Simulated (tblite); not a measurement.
## Geometry relaxation of C3H8BN2Si (part 1 of 2)

The run: geometry relaxation of C3H8BN2Si, multiplicity 2. Method and program: GFN2-xTB geometry optimisation, gas phase (tblite 0.8.0).

It belongs to a series of runs on one base structure; here: H removed from sp3 C.

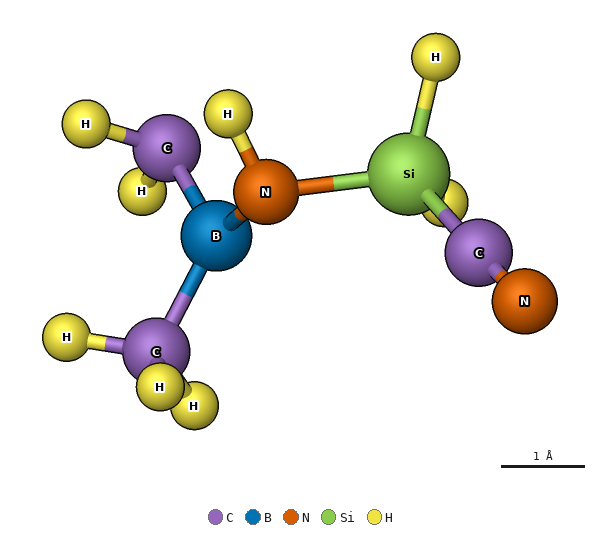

Fig. 1: The structure as given in the input (ball-and-stick view, seen at a tilt).

**Input file**
```
{"job": {"kind": "relax", "xc": "GFN2-xTB", "basis": "xTB"}, "charge": 0, "multiplicity": 2}
C     -1.781300     1.228200    -0.294700
B     -0.778000     0.016200    -0.068600
C     -1.453900    -1.422400     0.018200
N      0.479300     0.291700     0.771600
Si     1.877100     0.675700    -0.213300
C      3.245300    -0.471300     0.122400
N      4.141000    -1.186500     0.342700
H     -2.329300     1.326800     0.680700
H     -2.583400     0.905800    -1.017800
H     -0.870600    -2.065700     0.708900
H     -2.480100    -1.295500     0.474200
H     -1.525000    -1.849500    -1.003200
H      0.229800     1.141500     1.371000
H      2.352900     2.034600     0.118100
H      1.471700     0.678300    -1.611300
```

The first line tells a small driver script what to run in tblite; the rest is the geometry in Å.

Machine: 1 CPU thread, shared host.

Launched with:
```bash
OMP_NUM_THREADS=1 python <driver script> task.json out
```

**What the program printed**
```
step      E/eV     max force
  0    -521.25066    3.748
  1    -521.32957   11.353
  2    -521.85140    1.415
  3    -521.94356    0.895
  4    -522.02848    0.906
  5    -522.10002    0.961
  6    -522.16481    0.815
  7    -522.23947    0.620
  8    -522.29826    0.603
  9    -522.35148    0.668
 10    -522.39557    0.545
 11    -522.43633    0.524
 12    -522.46909    0.553
 13    -522.49461    0.555
 14    -522.51531    0.452
 15    -522.53570    0.459
 16    -522.56597    0.443
 17    -522.59048    0.582
 18    -522.62224    0.654
 19    -522.65250    0.627
 20    -522.68497    0.522
 21    -522.70781    0.379
 22    -522.72723    0.497
 23    -522.75184    0.608
 24    -522.77076    1.123
 25    -522.80679    0.473
 26    -522.83204    0.273
 27    -522.84596    0.283
 28    -522.85792    0.279
 29    -522.86777    0.259
 30    -522.87609    0.211
 31    -522.88294    0.210
 32    -522.88784    0.173
 33    -522.89578    0.213
 34    -522.90451    0.272
 35    -522.91449    0.284
 36    -522.92341    0.226
 37    -522.93306    0.288
 38    -522.94467    0.220
 39    -522.95494    0.331
 40    -522.96634    0.285
 41    -522.97646    0.254
 42    -522.99847    0.324
 43    -523.01377    0.351
 44    -523.03886    0.336
 45    -523.05075    0.485
 46    -523.05878    0.239
 47    -523.06751    0.265
 48    -523.08509    0.577
 49    -523.10871    0.345
 50    -523.12162    0.239
 51    -523.12573    0.308
 52    -523.12996    0.277
 53    -523.14037    0.159
 54    -523.14888    0.226
 55    -523.15549    0.365
 56    -523.16108    0.280
 57    -523.16698    0.182
 58    -523.17349    0.240
 59    -523.17891    0.195
 60    -523.18251    0.213
 61    -523.18614    0.219
 62    -523.19090    0.226
 63    -523.20090    0.367
 64    -523.20403    0.130
 65    -523.20656    0.127
 66    -523.20886    0.138
 67    -523.21248    0.170
 68    -523.21742    0.167
 69    -523.22301    0.259
 70    -523.22787    0.166
 71    -523.23155    0.233
 72    -523.23467    0.145
 73    -523.23853    0.144
 74    -523.24127    0.128
 75    -523.24400    0.125
 76    -523.24580    0.150
 77    -523.24681    0.066
 78    -523.24738    0.060
 79    -523.24797    0.081
 80    -523.24846    0.083
 81    -523.24885    0.064
 82    -523.24917    0.048
 83    -523.24946    0.038
 84    -523.24973    0.033
 85    -523.24994    0.030
 86    -523.25007    0.027
 87    -523.25016    0.023
 88    -523.25022    0.021
 89    -523.25029    0.025
 90    -523.25037    0.023
 91    -523.25046    0.024
 92    -523.25053    0.022
 93    -523.25057    0.025
 94    -523.25059    0.026
 95    -523.25062    0.024
 96    -523.25065    0.020
 97    -523.25070    0.018
 98    -523.25075    0.020
 99    -523.25080    0.020
100    -523.25084    0.023
101    -523.25088    0.022
102    -523.25092    0.020
103    -523.25096    0.019
104    -523.25100    0.018
105    -523.25104    0.019
106    -523.25110    0.023
107    -523.25116    0.024
108    -523.25120    0.009
```

**Trajectory as extended XYZ (Å, eV, eV/Å), 32 of the 109 frames kept, from step=0 to step=108**
```
15
Properties=species:S:1:pos:R:3:forces:R:3 step=0 energy=-521.25066
C    -1.7813    1.2282   -0.2947   -1.3240  -2.8660   0.4080
B    -0.7780    0.0162   -0.0686    0.4610   1.5550   2.1490
C    -1.4539   -1.4224    0.0182   -0.1610   0.0350   0.0310
N     0.4793    0.2917    0.7716   -1.2970   1.3730  -0.6760
Si    1.8771    0.6757   -0.2133   -1.2880   1.1690   0.2720
C     3.2453   -0.4713    0.1224    2.7450  -2.4470   0.7260
N     4.1410   -1.1865    0.3427   -1.9340   1.5740  -0.5040
H    -2.3293    1.3268    0.6807    0.6870   0.7310  -0.8230
H    -2.5834    0.9058   -1.0178    0.7750   0.9840   0.2890
H    -0.8706   -2.0657    0.7089   -0.4050   0.2250  -0.7260
H    -2.4801   -1.2955    0.4742    1.0200  -0.3630  -0.7620
H    -1.5250   -1.8495   -1.0032   -0.1670  -0.0680   0.8640
H     0.2298    1.1415    1.3710    0.5620  -1.5290  -0.9430
H     2.3529    2.0346    0.1181    0.0870  -0.1790   0.0200
H     1.4717    0.6783   -1.6113    0.2410  -0.1940  -0.3260
15
Properties=species:S:1:pos:R:3:forces:R:3 step=3 energy=-521.94356
C    -1.8208    1.1159   -0.2692   -0.4550  -0.4890   0.2040
B    -0.7807    0.0602    0.0139   -0.4500  -0.6070   0.4630
C    -1.4454   -1.4109    0.0178    0.3110   0.2100  -0.0200
N     0.4457    0.3290    0.7297    0.0460   0.4120  -0.0260
Si    1.8425    0.7057   -0.2040    0.3460  -0.0680  -0.2660
C     3.2550   -0.4912    0.1289    0.3980  -0.4890   0.2050
N     4.1465   -1.1894    0.3423   -0.6820   0.5450  -0.1970
H    -2.3076    1.3657    0.6563   -0.0900   0.8010   0.1730
H    -2.5658    0.9419   -1.0223   -0.0830   0.2220  -0.3730
H    -0.8844   -2.0607    0.6804    0.0830  -0.1740  -0.1510
H    -2.4464   -1.3107    0.4448    0.0900  -0.1620  -0.2270
H    -1.5318   -1.8533   -0.9711   -0.0050  -0.0370   0.1030
H     0.2468    1.1049    1.3544    0.1570  -0.1170   0.0910
H     2.3582    2.0318    0.1213    0.1060   0.0980   0.1180
H     1.4837    0.6690   -1.6245    0.2280  -0.1440  -0.1000
15
Properties=species:S:1:pos:R:3:forces:R:3 step=7 energy=-522.23947
C    -1.9537    0.9975   -0.1905   -0.0070   0.4980   0.3470
B    -0.8433    0.0126    0.1295   -0.0920   0.4310  -0.4360
C    -1.4060   -1.4419    0.0219   -0.0430  -0.3120   0.0510
N     0.4482    0.4024    0.6797   -0.2280  -0.0650  -0.0910
Si    1.8718    0.7196   -0.2415   -0.2980   0.1290   0.1330
C     3.2245   -0.5088    0.1449   -0.2250   0.2180  -0.0890
N     4.1311   -1.1782    0.3323    0.2890  -0.3060   0.1050
H    -2.3194    1.5729    0.6550   -0.1040   0.3210  -0.4680
H    -2.5724    1.0006   -1.0858    0.1480  -0.0620   0.5140
H    -0.8582   -2.1186    0.6470    0.2100  -0.4880   0.1710
H    -2.4206   -1.3592    0.3929   -0.2290  -0.3200   0.2430
H    -1.5230   -1.8631   -0.9602    0.2660  -0.0800  -0.4270
H     0.2861    1.1000    1.3882    0.0920   0.1990   0.1040
H     2.3857    2.0425    0.1462    0.0680  -0.0910  -0.0270
H     1.5448    0.6297   -1.6609    0.1530  -0.0720  -0.1310
15
Properties=species:S:1:pos:R:3:forces:R:3 step=10 energy=-522.39557
C    -2.0315    1.0061   -0.1112    0.5170   0.1610   0.0590
B    -0.8907    0.0215    0.1409   -0.2820  -0.1690   0.1500
C    -1.3951   -1.5084    0.0280    0.1620   0.4130  -0.1150
N     0.4161    0.4497    0.6542   -0.2020  -0.0200  -0.1800
Si    1.8587    0.7367   -0.2539   -0.1240  -0.2450   0.0720
C     3.2082   -0.5131    0.1497    0.1760  -0.0230  -0.0150
N     4.1217   -1.1843    0.3324   -0.3020   0.1150  -0.0030
H    -2.3464    1.7497    0.6033    0.0350   0.1710  -0.1620
H    -2.5605    1.0243   -1.0537   -0.1430  -0.1040   0.2730
H    -0.8191   -2.2096    0.6416   -0.2220   0.1930  -0.3230
H    -2.4259   -1.4382    0.3927    0.2130  -0.4960   0.0570
H    -1.4770   -1.8748   -0.9996    0.2260   0.0170   0.2490
H     0.3220    1.1141    1.4125   -0.1230   0.0380  -0.1100
H     2.4112    2.0370    0.1573    0.0010  -0.0720  -0.0670
H     1.6040    0.5971   -1.6955    0.0690   0.0190   0.1140
15
Properties=species:S:1:pos:R:3:forces:R:3 step=14 energy=-522.51531
C    -2.0178    1.0603   -0.0559   -0.3260   0.2160  -0.0120
B    -0.9508    0.0144    0.1833    0.1140   0.2270   0.2210
C    -1.3770   -1.5060    0.0187   -0.1430  -0.1690   0.0380
N     0.3656    0.4796    0.6191    0.1300  -0.0790   0.1540
Si    1.8311    0.7141   -0.2509    0.0940   0.0720  -0.0570
C     3.1989   -0.5018    0.1460   -0.1570  -0.0150   0.0450
N     4.0907   -1.1923    0.3399    0.1230  -0.1320   0.0580
H    -2.3443    1.9058    0.5392    0.4430  -0.0880  -0.0200
H    -2.5807    1.0133   -0.9754   -0.1810  -0.1570   0.0080
H    -0.8132   -2.2348    0.5870    0.4160   0.1230   0.0910
H    -2.3952   -1.5823    0.3993   -0.1180  -0.0550  -0.1330
H    -1.4025   -1.8768   -0.9995    0.0240   0.1360  -0.2060
H     0.3145    1.1271    1.3969   -0.2250   0.0450  -0.1440
H     2.4219    2.0091    0.1488   -0.1160  -0.1150  -0.0440
H     1.6541    0.5783   -1.6977   -0.0790  -0.0070   0.0010
15
Properties=species:S:1:pos:R:3:forces:R:3 step=17 energy=-522.59048
C    -2.0363    1.0929   -0.0443    0.1580  -0.3110   0.1960
B    -0.9752    0.0298    0.2460   -0.2290  -0.0630  -0.5310
C    -1.3779   -1.5095    0.0172    0.1930   0.0710   0.0230
N     0.3656    0.4750    0.6224   -0.1960  -0.1700   0.0210
Si    1.8314    0.7016   -0.2574   -0.2690  -0.0980   0.0990
C     3.1843   -0.5122    0.1561    0.1060  -0.2480   0.0910
N     4.0760   -1.2050    0.3504   -0.0180  -0.0240   0.0380
H    -2.2684    1.9847    0.5219    0.2270  -0.0260  -0.1500
H    -2.6345    0.9784   -0.9390   -0.1160   0.0100   0.2270
H    -0.7486   -2.2058    0.5621    0.1980   0.0670   0.0830
H    -2.3925   -1.6704    0.3763   -0.0570   0.0270  -0.0660
H    -1.3609   -1.8487   -1.0187    0.0210   0.2600  -0.0140
H     0.2651    1.1475    1.3640    0.0460   0.3150   0.0990
H     2.4065    1.9799    0.1368    0.0520   0.2350   0.0650
H     1.6610    0.5697   -1.6951   -0.1170  -0.0450  -0.1810
15
Properties=species:S:1:pos:R:3:forces:R:3 step=21 energy=-522.70781
C    -2.0391    1.0993   -0.0086   -0.2170   0.0890   0.0330
B    -1.0217    0.0249    0.2353    0.2920  -0.0840   0.1940
C    -1.3529   -1.5078    0.0141    0.0460  -0.0680  -0.1050
N     0.3156    0.4561    0.6515    0.0410   0.3180  -0.0260
Si    1.7855    0.6608   -0.2435    0.1550  -0.0070  -0.0120
C     3.1601   -0.5599    0.1827   -0.2350   0.0380  -0.0060
N     4.0606   -1.2405    0.3800   -0.0840   0.0210   0.0210
H    -2.1025    2.0781    0.4548    0.0980  -0.1810  -0.2000
H    -2.7420    0.9319   -0.8107   -0.2140   0.1800   0.1440
H    -0.6311   -2.1336    0.5350   -0.1180  -0.0860  -0.0400
H    -2.3657   -1.7902    0.3287    0.3450   0.1560  -0.0050
H    -1.2921   -1.7530   -1.0431    0.0410  -0.0820  -0.1030
H     0.2003    1.2246    1.3067    0.0730  -0.0370  -0.1190
H     2.3821    1.9672    0.1251   -0.1350  -0.1890  -0.0140
H     1.6383    0.5500   -1.7094   -0.0890  -0.0670   0.2380
15
Properties=species:S:1:pos:R:3:forces:R:3 step=24 energy=-522.77076
C    -2.0773    1.0841    0.0503    0.1460   0.8340   0.0810
B    -1.0369    0.0057    0.2652   -0.2440   0.6790   0.1710
C    -1.2957   -1.5105   -0.0140    0.1440   0.0410  -0.1370
N     0.2705    0.5039    0.6477    0.2910  -0.1050  -0.2270
Si    1.7579    0.6205   -0.2293   -0.0390   0.1230  -0.0350
C     3.0990   -0.6096    0.2107   -0.0010  -0.0520   0.0520
N     4.0185   -1.2637    0.4102   -0.1040  -0.0310   0.0310
H    -1.9365    2.1548    0.3415   -0.1720  -1.0770  -0.2680
H    -2.8847    0.9401   -0.6563   -0.0450   0.0650   0.2440
H    -0.5503   -2.0968    0.4915    0.2840  -0.4350   0.0300
H    -2.2668   -1.8803    0.2804   -0.2310   0.0990   0.1090
H    -1.2160   -1.6818   -1.0778    0.1050  -0.2450  -0.3030
H     0.1661    1.3048    1.2453   -0.0520   0.2780   0.1620
H     2.3414    1.9268    0.1176    0.0090  -0.0570   0.0480
H     1.6063    0.5100   -1.6844   -0.0910  -0.1190   0.0420
15
Properties=species:S:1:pos:R:3:forces:R:3 step=28 energy=-522.85792
C    -2.0934    1.0980    0.0738   -0.0970  -0.0150  -0.1660
B    -1.0471    0.0352    0.2713    0.1440  -0.1520   0.0450
C    -1.2276   -1.5099   -0.0517   -0.0880  -0.0020   0.0560
N     0.2523    0.5588    0.6415   -0.0490   0.1220   0.0990
Si    1.7400    0.6039   -0.2220    0.0160   0.0560  -0.0420
C     3.0473   -0.6491    0.2364    0.0050   0.0470   0.0340
N     3.9755   -1.2881    0.4390   -0.0100  -0.1510   0.0660
H    -1.8465    2.1356    0.2440   -0.1490   0.0560   0.0680
H    -3.0001    0.9667   -0.4997    0.0080  -0.0510   0.1650
H    -0.4848   -2.1283    0.4564    0.0290   0.1180  -0.2510
H    -2.2023   -1.8930    0.2637    0.0860   0.1720  -0.1520
H    -1.1514   -1.6723   -1.1313    0.0390  -0.1270   0.2170
H     0.1578    1.3894    1.2144   -0.0470  -0.0500  -0.0310
H     2.3184    1.9012    0.1239    0.1630   0.0890   0.0370
H     1.5575    0.4601   -1.6608   -0.0500  -0.1110  -0.1440
15
Properties=species:S:1:pos:R:3:forces:R:3 step=31 energy=-522.88294
C    -2.0988    1.0952    0.0680   -0.0130  -0.1750   0.0250
B    -1.0422    0.0370    0.2761    0.1020   0.0910  -0.0880
C    -1.2068   -1.5023   -0.0581   -0.0380  -0.0430  -0.0350
N     0.2465    0.5849    0.6445    0.1420   0.0110  -0.0360
Si    1.7367    0.6093   -0.2273    0.0770   0.0590  -0.0130
C     3.0384   -0.6582    0.2504   -0.0460   0.1100  -0.0260
N     3.9558   -1.3133    0.4557   -0.1050  -0.0740   0.0540
H    -1.8426    2.1296    0.2244   -0.1200   0.1620   0.0600
H    -3.0410    0.9663   -0.4385   -0.0270  -0.1100   0.0620
H    -0.4584   -2.1332    0.4150    0.0480   0.0860   0.0680
H    -2.1855   -1.8687    0.2438   -0.0190   0.0050   0.0040
H    -1.1282   -1.6927   -1.1257   -0.0110   0.0530  -0.1070
H     0.1503    1.4177    1.2110   -0.0480  -0.0120  -0.0190
H     2.3367    1.9084    0.1328    0.0470  -0.1250  -0.0730
H     1.5346    0.4280   -1.6733    0.0110  -0.0380   0.1250
15
Properties=species:S:1:pos:R:3:forces:R:3 step=35 energy=-522.91449
C    -2.0990    1.0860    0.0701   -0.1240   0.0830   0.0740
B    -1.0057    0.0543    0.2424   -0.1480   0.0200   0.0030
C    -1.1883   -1.4943   -0.0805    0.1250   0.1600  -0.0920
N     0.2699    0.6118    0.6414   -0.1320  -0.0410  -0.1040
Si    1.7528    0.6269   -0.2353   -0.0300  -0.0550   0.0350
C     3.0301   -0.6417    0.2600    0.1330  -0.2380   0.0790
N     3.8920   -1.3617    0.4913   -0.1280   0.0410   0.0230
H    -1.8942    2.1427    0.2187   -0.0700  -0.1530   0.0150
H    -3.0845    0.9202   -0.3435    0.1230  -0.1280   0.0490
H    -0.4242   -2.1094    0.3901   -0.0800   0.0260   0.1180
H    -2.1742   -1.8429    0.2286    0.1460  -0.0120   0.0020
H    -1.1064   -1.7010   -1.1465   -0.0690   0.0820  -0.0710
H     0.1297    1.4434    1.1994    0.1040   0.0140  -0.0250
H     2.3834    1.8921    0.1190    0.1180   0.1920  -0.0480
H     1.5142    0.3816   -1.6566    0.0290   0.0080  -0.0570
15
Properties=species:S:1:pos:R:3:forces:R:3 step=38 energy=-522.94467
C    -2.1260    1.0709    0.1004   -0.0650   0.2070   0.0340
B    -0.9914    0.0811    0.2011   -0.0680   0.0210   0.2050
C    -1.1350   -1.4664   -0.1271   -0.1770  -0.0610   0.0890
N     0.2660    0.6551    0.6139    0.0010   0.1370  -0.0380
Si    1.7634    0.6358   -0.2341    0.1310   0.0350  -0.0470
C     3.0076   -0.6572    0.2839   -0.1210  -0.0830   0.0680
N     3.8122   -1.4276    0.5453    0.1170  -0.1220   0.0700
H    -1.9448    2.1392    0.1907   -0.0570  -0.1850   0.0490
H    -3.1368    0.8592   -0.2006   -0.0550  -0.1460  -0.0380
H    -0.3931   -2.0852    0.3786    0.0480   0.1510  -0.1260
H    -2.1146   -1.8168    0.2083    0.0790   0.0290  -0.0920
H    -1.0819   -1.6882   -1.1930    0.0610   0.0480   0.0570
H     0.1334    1.4882    1.1760    0.0620  -0.0880  -0.0810
H     2.4461    1.8965    0.0945   -0.0530  -0.0190  -0.1090
H     1.4907    0.3233   -1.6390    0.0980   0.0760  -0.0400
15
Properties=species:S:1:pos:R:3:forces:R:3 step=42 energy=-522.99847
C    -2.1854    1.0642    0.1556    0.1580  -0.2380   0.1530
B    -0.9993    0.1245    0.2164    0.0280   0.0340  -0.1980
C    -1.1109   -1.4189   -0.1628    0.1550   0.1360   0.0290
N     0.2767    0.7146    0.5457   -0.0350  -0.0440  -0.1080
Si    1.8115    0.6464   -0.2493   -0.1620  -0.2330   0.0610
C     2.9756   -0.7075    0.3386   -0.1320   0.0230   0.0250
N     3.7148   -1.5325    0.6305   -0.0010  -0.0010   0.0430
H    -2.0597    2.1393    0.2106   -0.2060  -0.1530   0.0030
H    -3.1831    0.7162   -0.0644    0.0170   0.1970  -0.0110
H    -0.3263   -1.9837    0.3334    0.0430  -0.0780  -0.0510
H    -2.0639   -1.8185    0.1583   -0.1730  -0.0770   0.0810
H    -1.0404   -1.6367   -1.2286    0.0780   0.1630   0.0430
H     0.1412    1.5214    1.1310    0.1420   0.2310   0.0660
H     2.5278    1.8981    0.0184   -0.0570  -0.0260  -0.0370
H     1.5170    0.2810   -1.6346    0.1470   0.0650  -0.0980
15
Properties=species:S:1:pos:R:3:forces:R:3 step=45 energy=-523.05075
C    -2.2438    1.0177    0.2508   -0.0520  -0.0180  -0.1590
B    -0.9918    0.1688    0.2017   -0.1050   0.0750   0.0060
C    -1.0669   -1.3725   -0.1937    0.0590   0.0810  -0.0100
N     0.2743    0.8087    0.4587    0.0080  -0.0730   0.1300
Si    1.8379    0.6241   -0.2569   -0.1660  -0.1050  -0.0170
C     2.9075   -0.7769    0.4080    0.1810  -0.1930   0.0970
N     3.6108   -1.6295    0.7240   -0.3280   0.3510  -0.0700
H    -2.1980    2.0999    0.2024   -0.0650  -0.1160   0.1350
H    -3.2453    0.6275    0.0941    0.2580   0.0770   0.0940
H    -0.2467   -1.9108    0.2717   -0.0240  -0.1500   0.0760
H    -2.0157   -1.8159    0.1167    0.2070   0.0450  -0.0140
H    -0.9726   -1.5543   -1.2630   -0.0350   0.1150  -0.0290
H     0.1968    1.5947    1.0887   -0.0280   0.0880  -0.1130
H     2.5797    1.8795   -0.0650   -0.0420  -0.1450   0.0510
H     1.5694    0.2470   -1.6394    0.1330  -0.0330  -0.1770
15
Properties=species:S:1:pos:R:3:forces:R:3 step=49 energy=-523.10871
C    -2.2915    0.9927    0.2981   -0.0260   0.0130  -0.0270
B    -0.9941    0.2225    0.1883    0.0350  -0.1130   0.1040
C    -0.9925   -1.3125   -0.2341    0.0400  -0.1730   0.0440
N     0.2672    0.8698    0.4248   -0.0420   0.0570   0.0470
Si    1.8205    0.5816   -0.2795    0.0470   0.0470  -0.1530
C     2.8293   -0.8169    0.4717    0.0150  -0.2120   0.0370
N     3.4695   -1.7016    0.8266   -0.1890   0.2880  -0.0260
H    -2.3279    2.0730    0.2234   -0.0390  -0.1040   0.1130
H    -3.2744    0.5304    0.2987    0.2830   0.1030  -0.0170
H    -0.1751   -1.8700    0.2280    0.0410   0.1530  -0.1230
H    -1.9077   -1.8114    0.0731   -0.1100   0.0430  -0.0550
H    -0.9084   -1.4470   -1.3134    0.0310   0.0340   0.0800
H     0.2146    1.6995    1.0028   -0.0330  -0.0060  -0.1660
H     2.6218    1.8071   -0.1258   -0.0730  -0.1080   0.0820
H     1.6442    0.1908   -1.6839    0.0200  -0.0240   0.0590
15
Properties=species:S:1:pos:R:3:forces:R:3 step=52 energy=-523.12996
C    -2.3033    0.9814    0.3132    0.1180  -0.0100   0.1280
B    -0.9926    0.2316    0.2081    0.0050  -0.0410   0.0130
C    -0.9737   -1.2955   -0.2345   -0.0430   0.0090  -0.0320
N     0.2684    0.8856    0.4173   -0.0100  -0.0790  -0.1320
Si    1.8117    0.5571   -0.3049   -0.0640   0.0500   0.0550
C     2.7853   -0.8370    0.4967   -0.2130   0.0880  -0.1540
N     3.4159   -1.7154    0.8726    0.0450  -0.0490   0.1270
H    -2.3871    2.0574    0.2673    0.0400  -0.0070   0.0600
H    -3.2635    0.4890    0.3482    0.0730   0.0010  -0.0530
H    -0.1341   -1.8325    0.1970    0.0610  -0.0280   0.0260
H    -1.8860   -1.8152    0.0471   -0.0020   0.0000  -0.0080
H    -0.8814   -1.3836   -1.3148    0.0000  -0.0210  -0.0590
H     0.2157    1.7422    0.9492    0.0180   0.0750  -0.1070
H     2.6220    1.7622   -0.1476    0.0540   0.0890   0.1080
H     1.6981    0.1807   -1.7162   -0.0820  -0.0770   0.0280
```

Time and hardware: the GFN2-xTB geometry optimisation behind this (15 atoms in its input) took 0.73 s on one thread of Arm Neoverse V1, with a peak memory of 0.18 GiB. The machine was shared with other jobs.
